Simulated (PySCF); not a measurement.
# C4H7ClSi: core binding energies at several levels of theory

Aim: compute the core binding energies of C4H7ClSi (`[SiH3][C@@H]1C=C(Cl)C1`) at several levels, and see how far they spread and what each costs.

The runs use PySCF 2.14.0, with density-fitted response routines of our own; the level of theory stands in each step. All values are computed, except where a source is named. Atoms count from 0, in the outputs and in this text.

### Step 1. Starting geometry

13 atoms, charge 0, multiplicity 1; geometry from: GFN2-xTB. The atoms were then displaced at random by about 0.01 Å, so the start is not that level's minimum.

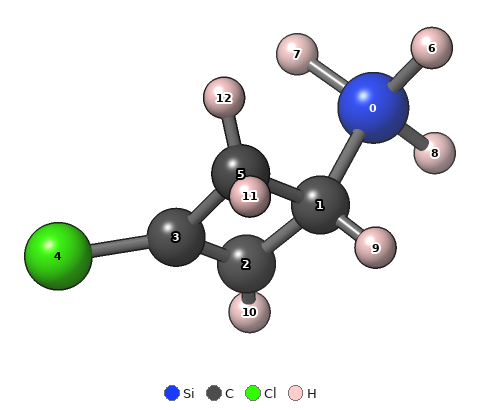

As it starts; silicon blue, carbon dark grey, chlorine green, hydrogen pink, atoms numbered.

### Step 2. Relaxing the molecule at PBE0-D3(BJ)/def2-SVP

What the job is given:

```
{"job": {"xc": "PBE0", "basis": "def2-SVP", "d3": "d3bj", "grid": 1, "shake": 0.01, "kind": "geom"}, "charge": 0, "multiplicity": 1}
Si    -1.852410    -0.028910    -0.059680
C     -0.112650     0.229140     0.601790
C      0.764220     1.119240    -0.234140
C      1.656450     0.132280    -0.516170
Cl     3.035530    -0.015630    -1.476100
C      0.892570    -0.905530     0.281060
H     -2.510000    -1.060380     0.719040
H     -1.782440    -0.380240    -1.477920
H     -2.603720     1.261150     0.107090
H     -0.117770     0.501040     1.671350
H      0.721660     2.159110    -0.472700
H      1.446460    -1.296390     1.149430
H      0.467930    -1.731760    -0.303370
```

Command:

```sh
$ OMP_NUM_THREADS=1 python probes_run.py task.json out
```

This one command runs all jobs of the session in turn.

Log:

```text
step   0  E = -905.46728786  max force = 0.033135
step   1  E = -905.46914129  max force = 0.020379
step   2  E = -905.47033317  max force = 0.004496
step   3  E = -905.47067013  max force = 0.004967
step   4  E = -905.47081116  max force = 0.001283
step   5  E = -905.47085251  max force = 0.000760
step   6  E = -905.47087902  max force = 0.000579
step   7  E = -905.47088803  max force = 0.000264
optimisation converged
```

It took 59 s on 1 thread of Arm Neoverse V1, shared host; peak memory 0.55 GiB.

The steps of the relaxation:

| step | energy from step 0 (eV) | largest force component (eV/Å) |
| --- | --- | --- |
| 0 | 0.0000 | 1.7039 |
| 1 | -0.0504 | 1.0479 |
| 2 | -0.0829 | 0.2312 |
| 3 | -0.0920 | 0.2554 |
| 4 | -0.0959 | 0.0660 |
| 5 | -0.0970 | 0.0391 |
| 6 | -0.0977 | 0.0298 |
| 7 | -0.0980 | 0.0136 |

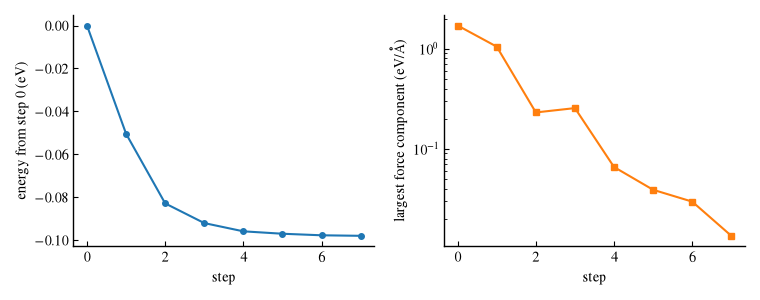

Energy and largest force along the relaxation.

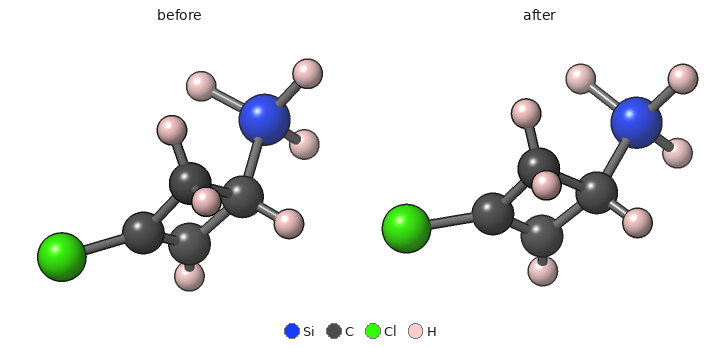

The geometry before (left) and after (right).

Distances of close pairs at the start and the end, largest changes first:

| bond | before (Å) | after (Å) | change (Å) |
| --- | --- | --- | --- |
| Si0–H6 | 1.450 | 1.496 | +0.046 |
| Si0–H7 | 1.463 | 1.495 | +0.033 |
| C3–Cl4 | 1.687 | 1.711 | +0.024 |
| C2–H10 | 1.068 | 1.091 | +0.023 |
| C2–C3 | 1.360 | 1.341 | -0.019 |
| C1–C5 | 1.549 | 1.568 | +0.018 |
| C3–C5 | 1.515 | 1.499 | -0.016 |
| C1–C2 | 1.503 | 1.516 | +0.013 |

The end geometry stands in the next job.

| at the end point | value |
| --- | --- |
| point group (found at 0.08 Å tolerance) | C1 |
| rotational constants (GHz, main isotopes) | 7.202, 1.024, 1.001 |
| dipole moment (D) | 1.17 |

### Step 3. X-ray photoelectron lines: SCAN, X2C

What the job is given:

```
{"job": {"kind": "xps"}, "charge": 0, "multiplicity": 1}
Si    -1.834042     0.105743     0.277733
C      0.022635     0.210707     0.622734
C      0.825952     1.099328    -0.306401
C      1.530699     0.064092    -0.786269
Cl     2.746039    -0.092407    -1.979922
C      0.877706    -0.980620     0.068497
H     -2.470328    -0.926337     1.154514
H     -2.046737    -0.269254    -1.154087
H     -2.488083     1.424692     0.540038
H      0.192296     0.403990     1.697429
H      0.814624     2.171517    -0.507867
H      1.530966    -1.455589     0.816708
H      0.327110    -1.764915    -0.477764
```

Level: delta-SCF UKS SCAN, pcX-2 on the ionised atom, pcseg-1 elsewhere, spin-free X2C.

Log:

```text
ground state, core basis on atom 0 (Si), 169 functions
  cycle   1  E = -908.10686546  |g| = 3.95e-01
  cycle   2  E = -908.05554453  |g| = 5.78e-01
  cycle   3  E = -908.14364731  |g| = 1.27e-01
  cycle   4  E = -908.14762297  |g| = 6.03e-02
  cycle   5  E = -908.14859244  |g| = 1.87e-02
  cycle   6  E = -908.14868363  |g| = 4.22e-03
  cycle   7  E = -908.14869087  |g| = 1.42e-03
  cycle   8  E = -908.14869218  |g| = 4.88e-04
  E(ground) = -908.14954879 Eh
hole in Si 1s of atom 0
  cycle   1  E = -839.22310039  |g| = 4.35e+00
  cycle   2  E = -838.49897021  |g| = 2.42e+00
  cycle   3  E = -838.56756757  |g| = 1.58e+00
  cycle   4  E = -840.14415643  |g| = 5.16e-01
  cycle   5  E = -840.18637993  |g| = 4.36e-01
  cycle   6  E = -840.28003210  |g| = 1.12e-01
  cycle   7  E = -840.28573843  |g| = 3.84e-02
  cycle   8  E = -840.28660962  |g| = 8.44e-03
  cycle   9  E = -840.28664792  |g| = 3.06e-03
  cycle  10  E = -840.28665192  |g| = 1.75e-03
  cycle  11  E = -840.28665381  |g| = 3.42e-04
  E(ion) = -840.29498169 Eh   <S^2> = 0.7525   hole on atom = 1.000   binding energy = 1846.417 eV
hole in Si 2p of atom 0
  cycle   1  E = -903.88216052  |g| = 1.23e+00
  cycle   2  E = -903.35026810  |g| = 1.32e+00
  cycle   3  E = -904.08906415  |g| = 4.16e-01
  cycle   4  E = -904.19020961  |g| = 1.92e-01
  cycle   5  E = -904.20048511  |g| = 1.35e-01
  cycle   6  E = -904.20990333  |g| = 2.67e-02
  cycle   7  E = -904.21027467  |g| = 9.60e-03
  cycle   8  E = -904.21032478  |g| = 3.19e-03
  cycle   9  E = -904.21033178  |g| = 1.49e-03
  cycle  10  E = -904.21033248  |g| = 6.43e-04
  cycle  11  E = -904.21033287  |g| = 3.72e-04
  E(ion) = -904.22264205 Eh   <S^2> = 0.7526   hole on atom = 1.002   binding energy = 106.857 eV
  2p3/2 = 106.653 eV   2p1/2 = 107.276 eV
ground state, core basis on atom 1 (C), 158 functions
  cycle   1  E = -908.05706697  |g| = 6.18e-02
  cycle   2  E = -908.05707316  |g| = 2.59e-02
  cycle   3  E = -908.05713325  |g| = 2.20e-02
  cycle   4  E = -908.05725197  |g| = 9.34e-03
  cycle   5  E = -908.05727915  |g| = 1.82e-03
  cycle   6  E = -908.05727638  |g| = 3.03e-04
  E(ground) = -908.09977799 Eh
hole in C 1s of atom 1
  cycle   1  E = -896.78876896  |g| = 1.52e+00
  cycle   2  E = -895.51510984  |g| = 2.17e+00
  cycle   3  E = -897.26956915  |g| = 4.46e-01
  cycle   4  E = -897.29560563  |g| = 3.67e-01
  cycle   5  E = -897.37242201  |g| = 1.02e-01
  cycle   6  E = -897.37696303  |g| = 3.01e-02
  cycle   7  E = -897.37737347  |g| = 1.34e-02
  cycle   8  E = -897.37747130  |g| = 4.51e-03
  cycle   9  E = -897.37748852  |g| = 1.90e-03
  cycle  10  E = -897.37749350  |g| = 1.25e-03
  cycle  11  E = -897.37749861  |g| = 6.93e-04
  cycle  12  E = -897.37749783  |g| = 4.64e-04
  E(ion) = -897.41834118 Eh   <S^2> = 0.7728   hole on atom = 1.000   binding energy = 290.657 eV
ground state, core basis on atom 2 (C), 158 functions
  cycle   1  E = -908.05767117  |g| = 5.85e-02
  cycle   2  E = -908.05742849  |g| = 3.60e-02
  cycle   3  E = -908.05724050  |g| = 4.43e-02
  cycle   4  E = -908.05774268  |g| = 7.51e-03
  cycle   5  E = -908.05775925  |g| = 4.48e-04
  E(ground) = -908.10058778 Eh
hole in C 1s of atom 2
  cycle   1  E = -896.79254713  |g| = 1.52e+00
  cycle   2  E = -895.43684708  |g| = 2.18e+00
  cycle   3  E = -897.25284933  |g| = 4.81e-01
  cycle   4  E = -897.30759569  |g| = 3.60e-01
  cycle   5  E = -897.37920587  |g| = 1.23e-01
  cycle   6  E = -897.38544805  |g| = 3.83e-02
  cycle   7  E = -897.38626543  |g| = 1.48e-02
  cycle   8  E = -897.38644122  |g| = 6.94e-03
  cycle   9  E = -897.38650201  |g| = 4.22e-03
  cycle  10  E = -897.38654524  |g| = 2.53e-03
  cycle  11  E = -897.38655534  |g| = 7.99e-04
  cycle  12  E = -897.38655539  |g| = 4.70e-04
  E(ion) = -897.42805087 Eh   <S^2> = 0.8059   hole on atom = 1.000   binding energy = 290.415 eV
ground state, core basis on atom 3 (C), 158 functions
  cycle   1  E = -908.05919521  |g| = 6.12e-02
  cycle   2  E = -908.05871342  |g| = 4.84e-02
  cycle   3  E = -908.05878588  |g| = 4.60e-02
  cycle   4  E = -908.05934629  |g| = 8.97e-03
  cycle   5  E = -908.05936928  |g| = 1.23e-03
  cycle   6  E = -908.05936954  |g| = 3.06e-04
  E(ground) = -908.10211015 Eh
hole in C 1s of atom 3
  cycle   1  E = -896.74941992  |g| = 1.52e+00
  cycle   2  E = -892.81496562  |g| = 2.76e+00
  cycle   3  E = -896.82081760  |g| = 8.14e-01
  cycle   4  E = -897.16038657  |g| = 5.31e-01
  cycle   5  E = -897.32169462  |g| = 1.97e-01
  cycle   6  E = -897.33973493  |g| = 9.41e-02
  cycle   7  E = -897.34398464  |g| = 2.62e-02
  cycle   8  E = -897.34438969  |g| = 9.52e-03
  cycle   9  E = -897.34449689  |g| = 5.43e-03
  cycle  10  E = -897.34456458  |g| = 3.83e-03
  cycle  11  E = -897.34460134  |g| = 2.02e-03
  cycle  12  E = -897.34460945  |g| = 9.43e-04
  cycle  13  E = -897.34460942  |g| = 4.12e-04
  E(ion) = -897.38336025 Eh   <S^2> = 0.8188   hole on atom = 1.000   binding energy = 291.672 eV
ground state, core basis on atom 4 (Cl), 169 functions
  cycle   1  E = -908.24085415  |g| = 4.86e-01
  cycle   2  E = -908.24072803  |g| = 6.08e-02
  cycle   3  E = -908.23920114  |g| = 9.01e-02
  cycle   4  E = -908.24105320  |g| = 2.68e-02
  cycle   5  E = -908.24124381  |g| = 5.00e-03
  cycle   6  E = -908.24125004  |g| = 1.21e-03
  cycle   7  E = -908.24125044  |g| = 2.45e-04
  E(ground) = -908.26935645 Eh
hole in Cl 1s of atom 4
  cycle   1  E = -803.02939574  |g| = 5.47e+00
  cycle   2  E = -801.42809104  |g| = 2.60e+00
  cycle   3  E = -784.66527029  |g| = 3.41e+00
  cycle   4  E = -804.20865597  |g| = 3.27e-01
  cycle   5  E = -804.20186576  |g| = 3.69e-01
  cycle   6  E = -804.27361308  |g| = 7.70e-02
  cycle   7  E = -804.27627511  |g| = 2.55e-02
  cycle   8  E = -804.27662221  |g| = 9.11e-03
  cycle   9  E = -804.27666192  |g| = 4.14e-03
  cycle  10  E = -804.27667049  |g| = 1.81e-03
  cycle  11  E = -804.27667258  |g| = 7.15e-04
  cycle  12  E = -804.27667269  |g| = 4.46e-04
  E(ion) = -804.31292229 Eh   <S^2> = 0.7528   hole on atom = 1.000   binding energy = 2828.799 eV
hole in Cl 2p of atom 4
  cycle   1  E = -900.16542311  |g| = 1.71e+00
  cycle   2  E = -898.12885828  |g| = 1.87e+00
  cycle   3  E = -899.85887648  |g| = 1.03e+00
  cycle   4  E = -900.58117171  |g| = 2.87e-01
  cycle   5  E = -900.62055395  |g| = 1.70e-01
  cycle   6  E = -900.63328679  |g| = 5.62e-02
  cycle   7  E = -900.63491700  |g| = 1.78e-02
  cycle   8  E = -900.63507662  |g| = 5.17e-03
  cycle   9  E = -900.63509010  |g| = 1.46e-03
  cycle  10  E = -900.63509125  |g| = 7.32e-04
  cycle  11  E = -900.63509132  |g| = 3.19e-04
  E(ion) = -900.67046168 Eh   <S^2> = 0.7518   hole on atom = 1.001   binding energy = 206.776 eV
  2p3/2 = 206.175 eV   2p1/2 = 207.830 eV
ground state, core basis on atom 5 (C), 158 functions
  cycle   1  E = -908.05648573  |g| = 5.93e-02
  cycle   2  E = -908.05642523  |g| = 2.69e-02
  cycle   3  E = -908.05642751  |g| = 2.60e-02
  cycle   4  E = -908.05661084  |g| = 4.45e-03
  cycle   5  E = -908.05661490  |g| = 1.41e-03
  cycle   6  E = -908.05661543  |g| = 2.46e-04
  E(ground) = -908.09895671 Eh
hole in C 1s of atom 5
  cycle   1  E = -896.78262150  |g| = 1.51e+00
  cycle   2  E = -895.69008873  |g| = 2.08e+00
  cycle   3  E = -897.26299541  |g| = 4.44e-01
  cycle   4  E = -897.28693856  |g| = 3.74e-01
  cycle   5  E = -897.35522399  |g| = 9.33e-02
  cycle   6  E = -897.35889399  |g| = 3.66e-02
  cycle   7  E = -897.35962090  |g| = 1.20e-02
  cycle   8  E = -897.35971324  |g| = 4.55e-03
  cycle   9  E = -897.35973461  |g| = 2.25e-03
  cycle  10  E = -897.35974698  |g| = 1.81e-03
  cycle  11  E = -897.35975601  |g| = 1.32e-03
  cycle  12  E = -897.35976580  |g| = 1.12e-03
  cycle  13  E = -897.35977716  |g| = 7.61e-04
  cycle  14  E = -897.35978636  |g| = 4.22e-04
  E(ion) = -897.40036235 Eh   <S^2> = 0.7777   hole on atom = 1.000   binding energy = 291.124 eV
```

Wall time 65 s (1 thread of Arm Neoverse V1, shared host); peak memory 0.64 GiB.

The holes in one table. −ε is the ground-state orbital energy:

| hole | stands for | environment | ΔSCF (eV; 2p as the shell's mean) | −ε (eV) | ⟨S²⟩ |
| --- | --- | --- | --- | --- | --- |
| Si1s on Si0 | Si0 | silicon bonded to C, 3 H | 1846.42 | 1793.4 | 0.752 |
| Si2p on Si0 | Si0 | silicon bonded to C, 3 H | 106.86 | 96.2 | 0.753 |
| C1s on C1 | C1 | allylic sp3 CH bonded to Si | 290.66 | 274.3 | 0.773 |
| C1s on C2 | C2 | alkene CH | 290.41 | 274.2 | 0.806 |
| C1s on C3 | C3 | fully substituted alkene carbon bonded to Cl | 291.67 | 275.4 | 0.819 |
| Cl1s on Cl4 | Cl4 | chlorine bonded to C | 2828.80 | 2763.9 | 0.753 |
| Cl2p on Cl4 | Cl4 | chlorine bonded to C | 206.73 | 193.7 | 0.752 |
| C1s on C5 | C5 | allylic sp3 CH2 | 291.12 | 274.4 | 0.778 |

With the spin-orbit splitting: Si0 2p3/2 106.65, 2p1/2 107.28 eV; Cl4 2p3/2 206.18, 2p1/2 207.83 eV. The table gives each 2p level as the mean over the whole 2p shell (two parts 2p3/2, one part 2p1/2), which differs a little from the single hole in the log.

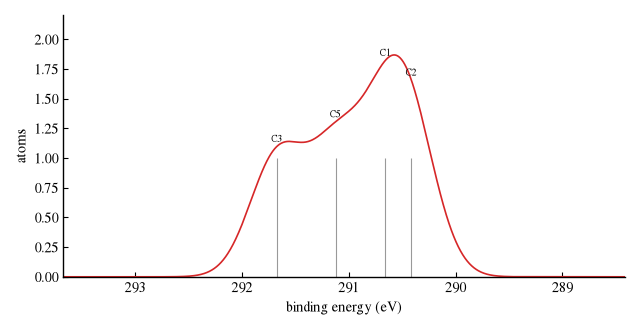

The C1s photoelectron lines, weighted by the number of atoms. Lines are broadened to a width of 0.60 eV (Gaussian).

### Step 4. X-ray photoelectron lines: B3LYP, X2C

Same as in step 3 but for these lines:

```diff
@@ -1,2 +1,2 @@
-{"job": {"kind": "xps"}, "charge": 0, "multiplicity": 1}
+{"job": {"kind": "xps", "xc": "B3LYP"}, "charge": 0, "multiplicity": 1}
 Si    -1.834042     0.105743     0.277733
```

Method: delta-SCF UKS B3LYP, pcX-2 on the ionised atom, pcseg-1 elsewhere, spin-free X2C.

Log:

```text
ground state, core basis on atom 0 (Si), 169 functions
  cycle   1  E = -908.17585745  |g| = 3.16e-01
  cycle   2  E = -908.15893680  |g| = 4.14e-01
  cycle   3  E = -908.20002943  |g| = 9.56e-02
  cycle   4  E = -908.20228432  |g| = 3.46e-02
  cycle   5  E = -908.20258228  |g| = 1.02e-02
  cycle   6  E = -908.20260989  |g| = 2.38e-03
  cycle   7  E = -908.20261147  |g| = 6.26e-04
  cycle   8  E = -908.20261208  |g| = 1.44e-04
  E(ground) = -908.20251814 Eh
hole in Si 1s of atom 0
  cycle   1  E = -839.31611095  |g| = 4.39e+00
  cycle   2  E = -839.52990733  |g| = 2.05e+00
  cycle   3  E = -840.13228230  |g| = 6.73e-01
  cycle   4  E = -840.34055797  |g| = 3.16e-01
  cycle   5  E = -840.38519403  |g| = 1.55e-01
  cycle   6  E = -840.39714900  |g| = 2.39e-02
  cycle   7  E = -840.39736753  |g| = 1.14e-02
  cycle   8  E = -840.39743833  |g| = 2.68e-03
  cycle   9  E = -840.39744250  |g| = 5.48e-04
  cycle  10  E = -840.39744297  |g| = 2.80e-04
  E(ion) = -840.39733683 Eh   <S^2> = 0.7519   hole on atom = 1.000   binding energy = 1845.073 eV
hole in Si 2p of atom 0
  cycle   1  E = -903.94445312  |g| = 1.23e+00
  cycle   2  E = -903.90261923  |g| = 1.02e+00
  cycle   3  E = -904.24733936  |g| = 2.13e-01
  cycle   4  E = -904.26835656  |g| = 1.21e-01
  cycle   5  E = -904.27470033  |g| = 5.04e-02
  cycle   6  E = -904.27598062  |g| = 9.65e-03
  cycle   7  E = -904.27602830  |g| = 2.68e-03
  cycle   8  E = -904.27603158  |g| = 8.35e-04
  cycle   9  E = -904.27603264  |g| = 3.49e-04
  E(ion) = -904.27591912 Eh   <S^2> = 0.7526   hole on atom = 1.002   binding energy = 106.848 eV
  2p3/2 = 106.647 eV   2p1/2 = 107.266 eV
ground state, core basis on atom 1 (C), 158 functions
  cycle   1  E = -908.13702691  |g| = 4.58e-02
  cycle   2  E = -908.13693634  |g| = 2.93e-02
  cycle   3  E = -908.13705924  |g| = 2.08e-02
  cycle   4  E = -908.13716721  |g| = 5.47e-03
  cycle   5  E = -908.13717433  |g| = 1.23e-03
  cycle   6  E = -908.13717392  |g| = 1.39e-04
  E(ground) = -908.13711047 Eh
hole in C 1s of atom 1
  cycle   1  E = -896.87552661  |g| = 1.53e+00
  cycle   2  E = -895.96466632  |g| = 2.00e+00
  cycle   3  E = -897.40147606  |g| = 3.34e-01
  cycle   4  E = -897.43102917  |g| = 2.12e-01
  cycle   5  E = -897.45406286  |g| = 6.14e-02
  cycle   6  E = -897.45578962  |g| = 1.35e-02
  cycle   7  E = -897.45588298  |g| = 4.16e-03
  cycle   8  E = -897.45589189  |g| = 1.57e-03
  cycle   9  E = -897.45589389  |g| = 4.74e-04
  E(ion) = -897.45584110 Eh   <S^2> = 0.7610   hole on atom = 1.000   binding energy = 290.652 eV
ground state, core basis on atom 2 (C), 158 functions
  cycle   1  E = -908.13816213  |g| = 4.52e-02
  cycle   2  E = -908.13806455  |g| = 2.82e-02
  cycle   3  E = -908.13815601  |g| = 2.02e-02
  cycle   4  E = -908.13824985  |g| = 5.68e-03
  cycle   5  E = -908.13825802  |g| = 3.80e-04
  E(ground) = -908.13808976 Eh
hole in C 1s of atom 2
  cycle   1  E = -896.87684967  |g| = 1.53e+00
  cycle   2  E = -895.82724027  |g| = 2.06e+00
  cycle   3  E = -897.38134929  |g| = 3.84e-01
  cycle   4  E = -897.43087258  |g| = 2.27e-01
  cycle   5  E = -897.45881935  |g| = 7.63e-02
  cycle   6  E = -897.46133438  |g| = 1.71e-02
  cycle   7  E = -897.46150670  |g| = 6.14e-03
  cycle   8  E = -897.46153462  |g| = 2.82e-03
  cycle   9  E = -897.46154650  |g| = 1.27e-03
  cycle  10  E = -897.46155093  |g| = 6.02e-04
  cycle  11  E = -897.46155085  |g| = 1.88e-04
  E(ion) = -897.46140793 Eh   <S^2> = 0.7723   hole on atom = 1.000   binding energy = 290.527 eV
ground state, core basis on atom 3 (C), 158 functions
  cycle   1  E = -908.13934301  |g| = 4.69e-02
  cycle   2  E = -908.13894903  |g| = 4.70e-02
  cycle   3  E = -908.13934004  |g| = 2.44e-02
  cycle   4  E = -908.13948337  |g| = 3.82e-03
  cycle   5  E = -908.13948970  |g| = 3.25e-04
  E(ground) = -908.13921379 Eh
hole in C 1s of atom 3
  cycle   1  E = -896.83411228  |g| = 1.53e+00
  cycle   2  E = -895.56898471  |g| = 2.23e+00
  cycle   3  E = -897.35010401  |g| = 3.84e-01
  cycle   4  E = -897.40228317  |g| = 1.87e-01
  cycle   5  E = -897.41787792  |g| = 5.97e-02
  cycle   6  E = -897.41967986  |g| = 1.11e-02
  cycle   7  E = -897.41976390  |g| = 5.52e-03
  cycle   8  E = -897.41979456  |g| = 2.83e-03
  cycle   9  E = -897.41981128  |g| = 1.52e-03
  cycle  10  E = -897.41981658  |g| = 7.68e-04
  cycle  11  E = -897.41981757  |g| = 3.21e-04
  E(ion) = -897.41953804 Eh   <S^2> = 0.7771   hole on atom = 1.000   binding energy = 291.697 eV
ground state, core basis on atom 4 (Cl), 169 functions
  cycle   1  E = -908.32232764  |g| = 2.65e-01
  cycle   2  E = -908.32245042  |g| = 4.77e-02
  cycle   3  E = -908.32242963  |g| = 3.48e-02
  cycle   4  E = -908.32262610  |g| = 1.06e-02
  cycle   5  E = -908.32265286  |g| = 1.81e-03
  cycle   6  E = -908.32265598  |g| = 6.70e-04
  cycle   7  E = -908.32265699  |g| = 7.64e-05
  E(ground) = -908.32242663 Eh
hole in Cl 1s of atom 4
  cycle   1  E = -803.20153374  |g| = 5.52e+00
  cycle   2  E = -803.06215815  |g| = 2.41e+00
  cycle   3  E = -803.41365259  |g| = 1.37e+00
  cycle   4  E = -804.31584873  |g| = 5.06e-01
  cycle   5  E = -804.42602728  |g| = 2.38e-01
  cycle   6  E = -804.45086051  |g| = 5.61e-02
  cycle   7  E = -804.45238066  |g| = 1.69e-02
  cycle   8  E = -804.45252588  |g| = 2.03e-03
  cycle   9  E = -804.45252754  |g| = 8.25e-04
  cycle  10  E = -804.45252789  |g| = 2.45e-04
  E(ion) = -804.45226705 Eh   <S^2> = 0.7512   hole on atom = 1.000   binding energy = 2826.451 eV
hole in Cl 2p of atom 4
  cycle   1  E = -900.26726815  |g| = 1.66e+00
  cycle   2  E = -899.82763068  |g| = 1.54e+00
  cycle   3  E = -900.46561443  |g| = 6.80e-01
  cycle   4  E = -900.70873946  |g| = 2.23e-01
  cycle   5  E = -900.72938455  |g| = 8.83e-02
  cycle   6  E = -900.73290117  |g| = 3.04e-02
  cycle   7  E = -900.73339045  |g| = 3.35e-03
  cycle   8  E = -900.73339551  |g| = 1.35e-03
  cycle   9  E = -900.73339799  |g| = 4.14e-04
  E(ion) = -900.73316319 Eh   <S^2> = 0.7526   hole on atom = 1.001   binding energy = 206.514 eV
  2p3/2 = 205.811 eV   2p1/2 = 207.467 eV
ground state, core basis on atom 5 (C), 158 functions
  cycle   1  E = -908.13687039  |g| = 4.41e-02
  cycle   2  E = -908.13681882  |g| = 2.44e-02
  cycle   3  E = -908.13689690  |g| = 1.62e-02
  cycle   4  E = -908.13696078  |g| = 2.00e-03
  cycle   5  E = -908.13696040  |g| = 5.27e-04
  cycle   6  E = -908.13696065  |g| = 1.16e-04
  E(ground) = -908.13669981 Eh
hole in C 1s of atom 5
  cycle   1  E = -896.86821797  |g| = 1.52e+00
  cycle   2  E = -896.06710582  |g| = 1.94e+00
  cycle   3  E = -897.38105580  |g| = 3.45e-01
  cycle   4  E = -897.40458921  |g| = 2.55e-01
  cycle   5  E = -897.43537619  |g| = 5.27e-02
  cycle   6  E = -897.43666169  |g| = 1.46e-02
  cycle   7  E = -897.43678118  |g| = 4.42e-03
  cycle   8  E = -897.43679270  |g| = 1.51e-03
  cycle   9  E = -897.43679586  |g| = 5.58e-04
  cycle  10  E = -897.43679732  |g| = 2.72e-04
  E(ion) = -897.43660503 Eh   <S^2> = 0.7611   hole on atom = 1.000   binding energy = 291.164 eV
```

It took 78 s on 1 thread of Arm Neoverse V1, shared host; peak memory 0.73 GiB.

The holes in one table. −ε is the ground-state orbital energy:

| hole | stands for | environment | ΔSCF (eV; 2p as the shell's mean) | −ε (eV) | ⟨S²⟩ |
| --- | --- | --- | --- | --- | --- |
| Si1s on Si0 | Si0 | silicon bonded to C, 3 H | 1845.07 | 1802.9 | 0.752 |
| Si2p on Si0 | Si0 | silicon bonded to C, 3 H | 106.85 | 98.8 | 0.753 |
| C1s on C1 | C1 | allylic sp3 CH bonded to Si | 290.65 | 277.5 | 0.761 |
| C1s on C2 | C2 | alkene CH | 290.53 | 277.5 | 0.772 |
| C1s on C3 | C3 | fully substituted alkene carbon bonded to Cl | 291.70 | 278.7 | 0.777 |
| Cl1s on Cl4 | Cl4 | chlorine bonded to C | 2826.45 | 2772.4 | 0.751 |
| Cl2p on Cl4 | Cl4 | chlorine bonded to C | 206.36 | 196.5 | 0.753 |
| C1s on C5 | C5 | allylic sp3 CH2 | 291.16 | 277.7 | 0.761 |

With the spin-orbit splitting: Si0 2p3/2 106.65, 2p1/2 107.27 eV; Cl4 2p3/2 205.81, 2p1/2 207.47 eV. The table gives each 2p level as the mean over the whole 2p shell (two parts 2p3/2, one part 2p1/2), which differs a little from the single hole in the log.

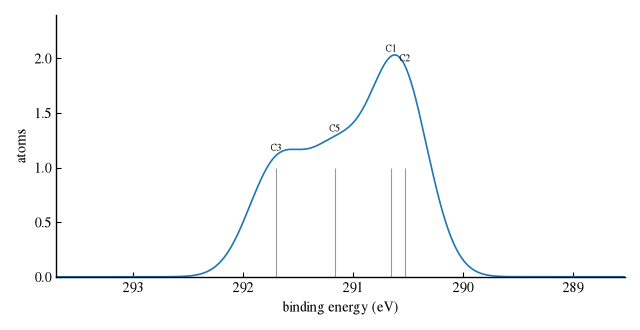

The C1s photoelectron lines, weighted by the number of atoms. Lines are broadened to a width of 0.60 eV (Gaussian).

(Continued in part 2 of 4.)
